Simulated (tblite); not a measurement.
Geometry relaxation of C7H17NSi (part 1 of 3)

The run: geometry relaxation of C7H17NSi, SMILES C=CN([SiH3])[C@@H](C)CCC. Method and program: GFN2-xTB geometry optimisation, gas phase (tblite 0.8.0).

It belongs to a series of runs on one base structure; here: H on C replaced by nPr.

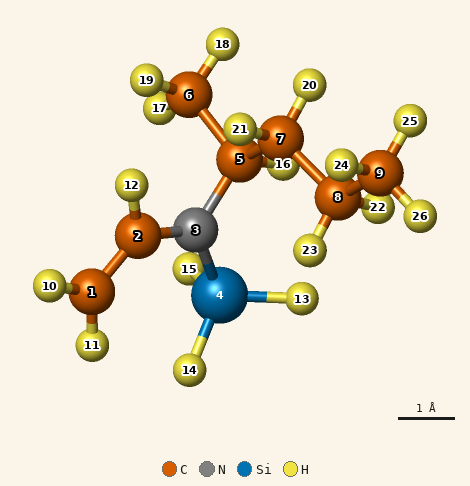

The structure as given in the input (ball-and-stick view, seen at a tilt; atoms are numbered from 1 in the order of the input).

### Results in brief

| quantity | value |
| --- | --- |
| outcome | converged |
| total energy | −770.7338 eV |
| hardware | 1 CPU thread, shared host |
| wall time | 1.6 s |
| peak memory | 0.18 GiB |

### The input
```
{"job": {"kind": "relax", "xc": "GFN2-xTB", "basis": "xTB"}, "charge": 0, "multiplicity": 1}
C     -2.701000    -0.583400     1.592800
C     -1.664600     0.051900     1.044000
N     -1.171200     0.063000    -0.254900
Si    -1.896100    -0.671400    -1.654200
C      0.032400     0.872500    -0.598900
C     -0.250100     2.370700    -0.401300
C      1.281200     0.443000     0.195700
C      1.705600    -1.002500    -0.071000
C      2.982300    -1.368300     0.669300
H     -2.928800    -0.473000     2.656300
H     -3.379800    -1.215100     1.020200
H     -1.063400     0.650400     1.732900
H     -0.809600    -1.282200    -2.438300
H     -2.857900    -1.727900    -1.241300
H     -2.564100     0.393700    -2.432200
H      0.301600     0.766000    -1.654900
H     -1.129300     2.689800    -0.958200
H      0.602300     2.965200    -0.745700
H     -0.414100     2.619900     0.660900
H      2.119800     1.103300    -0.063000
H      1.117700     0.581600     1.279800
H      1.857300    -1.148800    -1.148700
H      0.914600    -1.690800     0.247400
H      2.837800    -1.266700     1.748900
H      3.806800    -0.715000     0.362100
H      3.249400    -2.403300     0.465700
```

The first line tells a small driver script what to run in tblite; the rest is the geometry in Å.

Command:
```bash
OMP_NUM_THREADS=1 python <driver script> task.json out
```

### The program's output
```
step      E/eV     max force
  0    -770.51082    1.016
  1    -770.55880    0.641
  2    -770.58987    0.606
  3    -770.61406    0.457
  4    -770.63194    0.288
  5    -770.63997    0.271
  6    -770.64532    0.233
  7    -770.65025    0.204
  8    -770.65346    0.165
  9    -770.65580    0.133
 10    -770.65792    0.138
 11    -770.66014    0.112
 12    -770.66187    0.088
 13    -770.66299    0.067
 14    -770.66393    0.071
 15    -770.66490    0.077
 16    -770.66571    0.060
 17    -770.66625    0.059
 18    -770.66668    0.059
 19    -770.66713    0.057
 20    -770.66762    0.052
 21    -770.66807    0.044
 22    -770.66843    0.035
 23    -770.66875    0.052
 24    -770.66904    0.049
 25    -770.66925    0.029
 26    -770.66940    0.027
 27    -770.66956    0.034
 28    -770.66980    0.053
 29    -770.67011    0.057
 30    -770.67047    0.040
 31    -770.67084    0.037
 32    -770.67119    0.041
 33    -770.67155    0.044
 34    -770.67190    0.041
 35    -770.67229    0.053
 36    -770.67284    0.060
 37    -770.67377    0.097
 38    -770.67527    0.132
 39    -770.67710    0.122
 40    -770.67914    0.117
 41    -770.68108    0.087
 42    -770.68270    0.097
 43    -770.68461    0.124
 44    -770.68670    0.108
 45    -770.68825    0.132
 46    -770.69067    0.103
 47    -770.69304    0.087
 48    -770.69548    0.080
 49    -770.69754    0.082
 50    -770.69908    0.069
 51    -770.69996    0.080
 52    -770.70115    0.073
 53    -770.70252    0.069
 54    -770.70428    0.071
 55    -770.70511    0.071
 56    -770.70623    0.069
 57    -770.70714    0.068
 58    -770.70808    0.065
 59    -770.70892    0.073
 60    -770.70977    0.071
 61    -770.71054    0.045
 62    -770.71127    0.055
 63    -770.71199    0.063
 64    -770.71272    0.062
 65    -770.71342    0.048
 66    -770.71406    0.049
 67    -770.71466    0.045
 68    -770.71524    0.057
 69    -770.71581    0.047
 70    -770.71632    0.048
 71    -770.71680    0.057
 72    -770.71732    0.045
 73    -770.71791    0.041
 74    -770.71832    0.042
 75    -770.71873    0.045
 76    -770.71913    0.036
 77    -770.71949    0.042
 78    -770.71981    0.036
 79    -770.72017    0.040
 80    -770.72059    0.046
 81    -770.72100    0.035
 82    -770.72130    0.035
 83    -770.72152    0.030
 84    -770.72176    0.031
 85    -770.72208    0.036
 86    -770.72243    0.038
 87    -770.72275    0.039
 88    -770.72303    0.040
 89    -770.72336    0.045
 90    -770.72381    0.069
 91    -770.72440    0.075
 92    -770.72500    0.054
 93    -770.72548    0.050
 94    -770.72585    0.034
 95    -770.72620    0.049
 96    -770.72651    0.051
 97    -770.72684    0.039
 98    -770.72710    0.031
 99    -770.72736    0.029
100    -770.72748    0.031
101    -770.72782    0.039
102    -770.72806    0.041
103    -770.72827    0.032
104    -770.72840    0.024
105    -770.72855    0.029
106    -770.72875    0.032
107    -770.72898    0.031
108    -770.72920    0.028
109    -770.72938    0.025
110    -770.72956    0.024
111    -770.72977    0.032
112    -770.72998    0.034
113    -770.73015    0.023
114    -770.73027    0.017
115    -770.73037    0.018
116    -770.73047    0.026
117    -770.73055    0.022
118    -770.73060    0.016
119    -770.73064    0.015
120    -770.73068    0.019
121    -770.73073    0.017
122    -770.73077    0.015
123    -770.73080    0.011
124    -770.73083    0.013
125    -770.73088    0.022
126    -770.73093    0.026
127    -770.73100    0.022
128    -770.73106    0.016
129    -770.73112    0.016
130    -770.73119    0.026
131    -770.73129    0.037
132    -770.73142    0.041
133    -770.73157    0.034
134    -770.73172    0.026
135    -770.73187    0.029
136    -770.73204    0.034
137    -770.73226    0.045
138    -770.73250    0.035
139    -770.73274    0.034
140    -770.73284    0.032
141    -770.73295    0.026
142    -770.73307    0.022
143    -770.73320    0.033
144    -770.73329    0.035
145    -770.73336    0.024
146    -770.73341    0.015
147    -770.73345    0.014
148    -770.73352    0.026
149    -770.73358    0.031
150    -770.73364    0.025
151    -770.73370    0.015
152    -770.73374    0.014
153    -770.73378    0.009
```

### Trajectory as extended XYZ (Å, eV, eV/Å), 19 of the 154 frames kept, from step=0 to step=153
```
26
Properties=species:S:1:pos:R:3:forces:R:3 step=0 energy=-770.51082
C    -2.7010   -0.5834    1.5928   -0.1840  -0.1210  -0.3560
C    -1.6646    0.0519    1.0440    0.5640   0.3110   0.2920
N    -1.1712    0.0630   -0.2549    0.3050  -0.0310  -0.5200
Si   -1.8961   -0.6714   -1.6542   -0.3910  -0.3010   0.2390
C     0.0324    0.8725   -0.5989   -0.2230   0.2630   0.9560
C    -0.2501    2.3707   -0.4013    0.1430   0.2400   0.4760
C     1.2812    0.4430    0.1957    0.0450   0.0530   0.4240
C     1.7056   -1.0025   -0.0710   -0.2280  -0.0870  -0.1190
C     2.9823   -1.3683    0.6693    0.1430   0.1280   0.1610
H    -2.9288   -0.4730    2.6563    0.2160  -0.0230  -0.6310
H    -3.3798   -1.2151    1.0202    0.2960   0.2740   0.2380
H    -1.0634    0.6504    1.7329   -0.0490  -0.0480  -0.2150
H    -0.8096   -1.2822   -2.4383   -0.1150   0.0510   0.0430
H    -2.8579   -1.7279   -1.2413    0.3220   0.3910  -0.1510
H    -2.5641    0.3937   -2.4322    0.0340  -0.1780   0.0130
H     0.3016    0.7660   -1.6549   -0.4490  -0.3810   0.0330
H    -1.1293    2.6898   -0.9582    0.0140  -0.1600   0.0010
H     0.6023    2.9652   -0.7457   -0.1380  -0.1610   0.0420
H    -0.4141    2.6199    0.6609    0.0390  -0.1830  -0.4230
H     2.1198    1.1033   -0.0630   -0.2020  -0.0390  -0.1050
H     1.1177    0.5816    1.2798   -0.0560  -0.1240  -0.3620
H     1.8573   -1.1488   -1.1487   -0.0460   0.0670   0.1540
H     0.9146   -1.6908    0.2474   -0.0180   0.1570  -0.0830
H     2.8378   -1.2667    1.7489    0.0640   0.0350  -0.1770
H     3.8068   -0.7150    0.3621   -0.1540  -0.1950   0.0990
H     3.2494   -2.4033    0.4657    0.0680   0.0610  -0.0270
26
Properties=species:S:1:pos:R:3:forces:R:3 step=8 energy=-770.65346
C    -2.6732   -0.5677    1.5404    0.0340   0.0290   0.0350
C    -1.6186    0.0645    1.0368    0.0140   0.0050  -0.0160
N    -1.1458    0.0583   -0.2595   -0.0260  -0.0380  -0.0320
Si   -1.9038   -0.6728   -1.6351   -0.1080  -0.0950  -0.0270
C     0.0254    0.8736   -0.5570    0.0060   0.0420   0.0140
C    -0.2498    2.3705   -0.3738   -0.0140   0.0060  -0.0050
C     1.2767    0.4419    0.2197    0.0160  -0.0140  -0.0050
C     1.6920   -1.0008   -0.0657    0.0080   0.0080   0.0160
C     2.9764   -1.3674    0.6731   -0.0210  -0.0020  -0.0070
H    -2.8868   -0.4600    2.5894   -0.0430  -0.0250  -0.0130
H    -3.3453   -1.1958    0.9815    0.1280   0.0930  -0.0470
H    -1.0277    0.6713    1.7125    0.0150  -0.0150  -0.0150
H    -0.8317   -1.2780   -2.4331   -0.0090  -0.0100   0.0020
H    -2.8501   -1.7074   -1.2355    0.0400   0.0560   0.0220
H    -2.5728    0.3632   -2.4374   -0.0250  -0.0270   0.0080
H     0.2262    0.7112   -1.6223    0.0840   0.0450   0.0270
H    -1.1290    2.6566   -0.9493    0.0090  -0.0240   0.0530
H     0.5996    2.9487   -0.7358   -0.0460  -0.0330   0.0450
H    -0.4209    2.6250    0.6716    0.0100  -0.0460  -0.0720
H     2.0915    1.1085   -0.0755   -0.0080  -0.0010   0.0640
H     1.1143    0.5630    1.2940    0.0210   0.0050  -0.0570
H     1.8453   -1.1299   -1.1408   -0.0230   0.0220   0.0330
H     0.8881   -1.6751    0.2386    0.0150   0.0200  -0.0080
H     2.8429   -1.2592    1.7483    0.0010  -0.0150  -0.0310
H     3.7985   -0.7220    0.3656   -0.0550  -0.0050  -0.0010
H     3.2575   -2.3974    0.4625   -0.0220   0.0200   0.0170
26
Properties=species:S:1:pos:R:3:forces:R:3 step=17 energy=-770.66625
C    -2.6514   -0.5508    1.5319   -0.0080  -0.0120  -0.0100
C    -1.5930    0.0742    1.0320   -0.0140  -0.0020  -0.0090
N    -1.1347    0.0528   -0.2705    0.0000  -0.0060   0.0000
Si   -1.9146   -0.6828   -1.6339   -0.0030  -0.0090   0.0030
C     0.0336    0.8740   -0.5603    0.0070   0.0020  -0.0120
C    -0.2579    2.3637   -0.3681    0.0100  -0.0070  -0.0060
C     1.2775    0.4449    0.2283    0.0040  -0.0060  -0.0170
C     1.6847   -0.9975   -0.0631    0.0110   0.0060   0.0170
C     2.9670   -1.3686    0.6730   -0.0040  -0.0040  -0.0050
H    -2.8963   -0.4655    2.5751    0.0350   0.0270  -0.0050
H    -3.3017   -1.1649    0.9388   -0.0190   0.0010  -0.0150
H    -0.9914    0.6787    1.6990   -0.0030  -0.0200   0.0040
H    -0.8461   -1.2893   -2.4358   -0.0210  -0.0050   0.0020
H    -2.8572   -1.7087   -1.2093    0.0320   0.0150   0.0020
H    -2.6007    0.3409   -2.4389   -0.0090  -0.0260   0.0250
H     0.2577    0.7209   -1.6218    0.0010   0.0040  -0.0070
H    -1.1433    2.6436   -0.9355    0.0150  -0.0020   0.0240
H     0.5882    2.9459   -0.7256   -0.0320   0.0460   0.0190
H    -0.4270    2.6024    0.6796    0.0000   0.0070  -0.0270
H     2.0941    1.1139   -0.0548    0.0130  -0.0120   0.0280
H     1.1107    0.5626    1.3012    0.0020  -0.0020  -0.0290
H     1.8353   -1.1201   -1.1392   -0.0130   0.0030   0.0330
H     0.8780   -1.6688    0.2392    0.0070   0.0170  -0.0100
H     2.8367   -1.2621    1.7483   -0.0050  -0.0050  -0.0180
H     3.7831   -0.7189    0.3617    0.0000  -0.0170   0.0130
H     3.2477   -2.3979    0.4622   -0.0060   0.0060  -0.0010
26
Properties=species:S:1:pos:R:3:forces:R:3 step=26 energy=-770.66940
C    -2.6476   -0.5459    1.5193   -0.0040   0.0040  -0.0040
C    -1.5846    0.0725    1.0213    0.0020   0.0030   0.0030
N    -1.1225    0.0550   -0.2797   -0.0090  -0.0010   0.0000
Si   -1.9138   -0.6892   -1.6316    0.0090   0.0020  -0.0050
C     0.0446    0.8814   -0.5676   -0.0100  -0.0110   0.0000
C    -0.2598    2.3681   -0.3669   -0.0020  -0.0130   0.0040
C     1.2830    0.4487    0.2282   -0.0070   0.0020  -0.0060
C     1.6836   -0.9955   -0.0614    0.0040   0.0110   0.0080
C     2.9640   -1.3729    0.6740   -0.0060  -0.0050  -0.0040
H    -2.8827   -0.4551    2.5640   -0.0010  -0.0020   0.0000
H    -3.3066   -1.1514    0.9272   -0.0230   0.0040   0.0030
H    -0.9827    0.6654    1.6973    0.0250   0.0050  -0.0080
H    -0.8569   -1.3005   -2.4431    0.0010   0.0110  -0.0080
H    -2.8455   -1.7166   -1.1909    0.0210  -0.0130   0.0070
H    -2.6244    0.3239   -2.4265   -0.0020  -0.0070   0.0050
H     0.2697    0.7285   -1.6292    0.0040   0.0210   0.0050
H    -1.1520    2.6387   -0.9274    0.0050   0.0060   0.0060
H     0.5722    2.9744   -0.7174   -0.0050  -0.0140  -0.0060
H    -0.4305    2.5946    0.6826   -0.0080   0.0100   0.0020
H     2.1087    1.1129   -0.0387   -0.0120   0.0030  -0.0100
H     1.1033    0.5637    1.2988    0.0120   0.0000  -0.0050
H     1.8303   -1.1195   -1.1375    0.0010  -0.0020   0.0200
H     0.8732   -1.6614    0.2427    0.0100   0.0090  -0.0100
H     2.8315   -1.2685    1.7491    0.0010  -0.0090  -0.0090
H     3.7842   -0.7264    0.3668   -0.0050  -0.0110   0.0050
H     3.2402   -2.4025    0.4599   -0.0020  -0.0030   0.0050
26
Properties=species:S:1:pos:R:3:forces:R:3 step=34 energy=-770.67190
C    -2.6499   -0.5319    1.5094   -0.0110   0.0060   0.0090
C    -1.5778    0.0684    1.0094    0.0090  -0.0060   0.0220
N    -1.1172    0.0547   -0.2912    0.0080  -0.0030   0.0070
Si   -1.9069   -0.6999   -1.6353   -0.0190  -0.0220  -0.0050
C     0.0457    0.8878   -0.5686    0.0150   0.0220  -0.0020
C    -0.2691    2.3716   -0.3588    0.0010   0.0140  -0.0020
C     1.2866    0.4554    0.2260    0.0080  -0.0010   0.0020
C     1.6843   -0.9914   -0.0589    0.0040   0.0080   0.0000
C     2.9603   -1.3838    0.6789   -0.0230   0.0040  -0.0100
H    -2.8702   -0.4464    2.5576   -0.0100   0.0050   0.0140
H    -3.3318   -1.1173    0.9228   -0.0030   0.0110  -0.0170
H    -0.9574    0.6434    1.6831    0.0030   0.0040   0.0410
H    -0.8570   -1.2917   -2.4683    0.0200   0.0250  -0.0110
H    -2.7988   -1.7490   -1.1636    0.0110  -0.0170  -0.0160
H    -2.6539    0.3011   -2.4102   -0.0130  -0.0090  -0.0120
H     0.2762    0.7545   -1.6313   -0.0080  -0.0380  -0.0040
H    -1.1642    2.6382   -0.9169    0.0060  -0.0020   0.0010
H     0.5582    2.9817   -0.7139   -0.0040   0.0030   0.0110
H    -0.4409    2.6003    0.6904    0.0130  -0.0180  -0.0040
H     2.1085    1.1227   -0.0446    0.0060  -0.0200  -0.0100
H     1.1118    0.5711    1.2972    0.0040   0.0140  -0.0040
H     1.8337   -1.1187   -1.1340   -0.0040   0.0000   0.0110
H     0.8673   -1.6505    0.2435    0.0200   0.0070  -0.0150
H     2.8269   -1.2867    1.7549    0.0020   0.0080  -0.0260
H     3.7886   -0.7448    0.3759   -0.0250  -0.0180   0.0170
H     3.2256   -2.4161    0.4595   -0.0080   0.0240   0.0030
```

Hardware used: one thread of Arm Neoverse V1. The machine was shared with other jobs.
